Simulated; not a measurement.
# Counting the atoms in a cell of InAs

InAs, tetragonal, space group P4₂/mnm (No. 136); a = 7.453 Å and c = 4.326 Å. Cell and atoms were relaxed with r²SCAN.

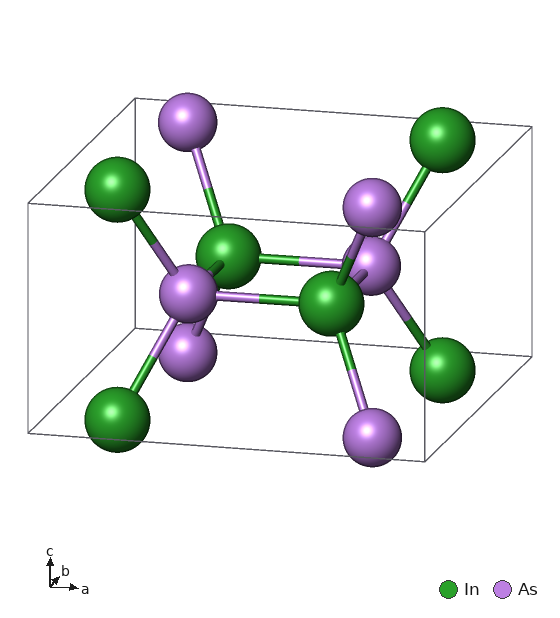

An atom on a face belongs half to this cell, one on an edge a quarter and one at a corner an eighth, since the neighbouring cells share it. That gives:

| element | place | drawn | share of each | atoms |
| --- | --- | --- | --- | --- |
| In | on a face | 4 | 1/2 | 2 |
| In | inside | 2 | 1 | 2 |
| As | on a face | 4 | 1/2 | 2 |
| As | inside | 2 | 1 | 2 |

So the cell holds 4 In and 4 As, which is four formula units of InAs.

Its volume is 240.29 Å³ and the atoms in it weigh 758.96 u, so the density is 758.96 × 1.6605 / 240.29 = 5.24 g/cm³.

The structure was constructed for the calculation and doesn't come from an experiment.

Cost of the run (cell relaxation, r2SCAN, InAs, 8 atoms, k-mesh 4×4×8, cutoff 500 eV): 46 s of wall time on 4 threads of Intel Xeon Platinum 8375C at 2.90GHz (Ice Lake), shared host.
